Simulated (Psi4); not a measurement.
**UOMP2.5/6-311+G(d) (density fitting, density fitting for correlation) run of BNH4 (SMILES BN)**

What is the vertical singlet–triplet gap of BNH4 at UOMP2.5/6-311+G* (density fitting, density fitting for correlation)? 

The results are computed with Psi4 1.11.

3 further runs of the same task are left out: 1 that didn't finish, 2 set aside as unsound or not needed.

**1. The system as given**

BNH4 has 6 atoms, charge 0, and is taken as a singlet. As SMILES, `BN`. Geometry: relaxed at PBE0-D4/def2-TZVP.

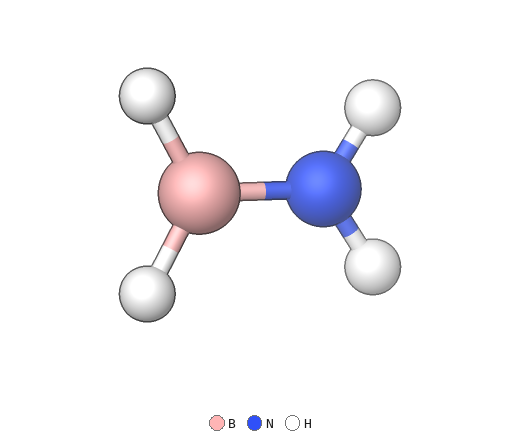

The structure, seen from a chosen angle (boron pink, nitrogen blue, hydrogen white).

**2. The energy at UOMP2.5/6-311+G(d) (density fitting, density fitting for correlation)**

File bh4n.xyz:

```xyz
6
BH4N
B     -0.128200    -0.679600    -0.025600
N      0.146100     0.677400     0.010800
H      0.225800    -1.368000     0.887500
H     -0.712000    -1.128700    -0.969200
H     -0.121600     1.313700    -0.720800
H      0.632000     1.121400     0.771300
```

File run_ase.py:

```python
import numpy as np
from ase.calculators.psi4 import Psi4
from ase.io import read

a = read('bh4n.xyz')
calc = Psi4(atoms=a, method='omp2.5', basis='6-311+G*', memory='1600MB', num_threads=1, charge=0, multiplicity=1, label='bh4n', reference='uhf')
calc.psi4.set_options({'scf_type': 'df', 'freeze_core': True, 'mp_type': 'df'})
a.calc = calc

print(f'energy: {a.get_potential_energy():.6f} eV')
```

Command:

```console
$ python run_ase.py
```

bh4n.dat:

```text
[...]
  Running in c1 symmetry.
[...]
  Nuclear repulsion =   32.316093047941223
[...]
  Multiplicity = 1
[...]
  Nalpha       = 8
  Nbeta        = 8
[...]
    Number of basis functions: 56
[...]
   @DF-UHF iter   1:   -81.41859326628204   -7.39007e-01   7.85663e-03 DIIS/ADIIS
[...]
   @DF-UHF iter  10:   -81.50929110550614   -5.44276e-12   5.17129e-09 DIIS
[...]
   @S^2 Observed:               -4.973799150E-14
[...]
    Orbital Energies [Eh]
    ---------------------
    Alpha Occupied:
       1A    -15.558202     2A     -7.586216     3A     -1.164739
       4A     -0.720677     5A     -0.689197     6A     -0.554938
       7A     -0.464136     8A     -0.439060
    Alpha Virtual:
       9A      0.055360    10A      0.073361    11A      0.077789
      12A      0.082450    13A      0.166343    14A      0.166737
      15A      0.181524    16A      0.239136    17A      0.243786
      18A      0.252813    19A      0.287406    20A      0.308624
      21A      0.372199    22A      0.377876    23A      0.550354
      24A      0.566275    25A      0.571136    26A      0.637871
[...]
  @DF-UHF Final Energy:   -81.50929110550614
   => Energetics <=
    Nuclear Repulsion Energy =             32.3160930479412229
    One-Electron Energy =                -173.2964406991288229
    Two-Electron Energy =                  59.4710565456814706
    Total Energy =                        -81.5092911055061222
  UHF NO Occupations:
  HONO-2 :    6  A 2.0000000
  HONO-1 :    7  A 2.0000000
[...]
 Multipole Moments:
 ------------------------------------------------------------------------------------
     Multipole            Electronic (a.u.)      Nuclear  (a.u.)        Total (a.u.)
 ------------------------------------------------------------------------------------
 L = 1.  Multiply by 2.5417464519 to convert [e a0] to [Debye]
 Dipole X            :          0.0545067            0.0811556            0.1356623
 Dipole Y            :          0.2701474            0.4016450            0.6717924
 Dipole Z            :          0.0072756            0.0107185            0.0179940
 Magnitude           :                                                    0.6855895
[...]
	Warning: cc_lambda option is changed to TRUE
	For this residual convergence, default PCG convergence is:     1.00e-07
[...]
	DF-SCS-MP2 Total Energy (a.u.)     :   -81.76862959178499
	DF-SOS-MP2 Total Energy (a.u.)     :   -81.76902779006932
[...]
	DF-MP2 Total Energy (a.u.)         :   -81.76783319521638
[...]
	DF-MP3 Total Energy (a.u.)         :   -81.78540256072020
[...]
	DF-MP3 Total Energy (a.u.)         :   -81.79124474876468
[...]
	DF-OMP2.5 Total Energy (a.u.)      :   -81.77953897200570
[...]
```

The script printed:

```text
energy: -2225.334604 eV
```

Wall time 20 s (1 thread of AMD EPYC 9R45 (Zen 5), shared host); peak memory 0.23 GiB.

**3. The triplet at the same level**

File bh4n.inp:

```
memory 1.6 GB

molecule {
  0 3
  B     -0.128200    -0.679600    -0.025600
  N      0.146100     0.677400     0.010800
  H      0.225800    -1.368000     0.887500
  H     -0.712000    -1.128700    -0.969200
  H     -0.121600     1.313700    -0.720800
  H      0.632000     1.121400     0.771300
  symmetry c1
  no_reorient
  no_com
}

set basis 6-311+G*
set reference uhf
set scf_type df
set freeze_core true
set mp_type df

energy('omp2.5')
```

Command:

```console
$ psi4 bh4n.inp bh4n.out -n 1
```

bh4n.out:

```text
[...]
  Running in c1 symmetry.
[...]
  Nuclear repulsion =   32.316093047941223
[...]
  Multiplicity = 3
[...]
  Nalpha       = 9
  Nbeta        = 7
[...]
    Number of basis functions: 56
[...]
   @DF-UHF iter   1:   -81.11857615016464   -4.38990e-01   8.74720e-03 ADIIS/DIIS
[...]
   @DF-UHF iter  17:   -81.24478372482929   -4.28173e-11   6.02179e-09 DIIS
[...]
   @S^2 Observed:                2.019614534E+00
[...]
    Orbital Energies [Eh]
    ---------------------
    Alpha Occupied:
       1A    -15.533014     2A     -7.604818     3A     -1.163328
       4A     -0.791843     5A     -0.701457     6A     -0.611168
       7A     -0.586090     8A     -0.473933     9A     -0.183691
    Alpha Virtual:
      10A      0.053504    11A      0.068288    12A      0.072601
      13A      0.097464    14A      0.164648    15A      0.178980
      16A      0.211181    17A      0.232343    18A      0.254540
      19A      0.262515    20A      0.297655    21A      0.347621
      22A      0.351003    23A      0.509528    24A      0.521059
      25A      0.522617    26A      0.604464    27A      0.667317
[...]
  @DF-UHF Final Energy:   -81.24478372482929
   => Energetics <=
    Nuclear Repulsion Energy =             32.3160930479412229
    One-Electron Energy =                -172.9603324764426588
    Two-Electron Energy =                  59.3994557036721460
    Total Energy =                        -81.2447837248292899
  UHF NO Occupations:
  HONO-2 :    7  A 1.9924638
  HONO-1 :    8  A 1.0000000
[...]
 Multipole Moments:
 ------------------------------------------------------------------------------------
     Multipole            Electronic (a.u.)      Nuclear  (a.u.)        Total (a.u.)
 ------------------------------------------------------------------------------------
 L = 1.  Multiply by 2.5417464519 to convert [e a0] to [Debye]
 Dipole X            :         -0.6919025            0.7670398            0.0751373
 Dipole Y            :         -2.0530434            2.4230068            0.3699635
 Dipole Z            :          0.1684558           -0.1579811            0.0104747
 Magnitude           :                                                    0.3776616
[...]
	Warning: cc_lambda option is changed to TRUE
	For this residual convergence, default PCG convergence is:     1.00e-07
[...]
	DF-SCS-MP2 Total Energy (a.u.)     :   -81.49942153573906
	DF-SOS-MP2 Total Energy (a.u.)     :   -81.49785840731327
[...]
	DF-MP2 Total Energy (a.u.)         :   -81.50254779259065
[...]
	DF-MP3 Total Energy (a.u.)         :   -81.52143435761171
[...]
	DF-MP3 Total Energy (a.u.)         :   -81.52812363918473
[...]
	DF-OMP2.5 Total Energy (a.u.)      :   -81.51533571587998
[...]
```

Run time: 46 s. Hardware: 1 thread of AMD EPYC 9R45 (Zen 5), shared host; peak memory 0.22 GiB.

**4. Summary of results**

Level: UOMP2.5/6-311+G* (density fitting, density fitting for correlation), 2 core orbitals frozen.

| quantity | value |
| --- | --- |
| singlet: total energy | -81.77954 Eh |
| singlet: HOMO energy (Hartree–Fock orbitals) | -11.95 eV |
| singlet: LUMO energy (Hartree–Fock orbitals) | 1.51 eV |
| singlet: HOMO–LUMO gap (Hartree–Fock orbitals) | 13.45 eV |
| singlet: correlation energy (2 core orbitals frozen) | -270.2 mEh |
| triplet: total energy | -81.51534 Eh |
| triplet: HOMO energy (Hartree–Fock orbitals) (highest over α and β) | -5.00 eV |
| triplet: LUMO energy (Hartree–Fock orbitals) (lowest over α and β) | -2.91 eV |
| triplet: correlation energy (2 core orbitals frozen) | -270.6 mEh |
| triplet: ⟨S²⟩ of the reference determinant | 2.020 |
| vertical energy of the triplet above the singlet | 7.189 eV |

What this shows: At this shape the triplet lies 7.19 eV (694 kJ/mol) above the singlet.
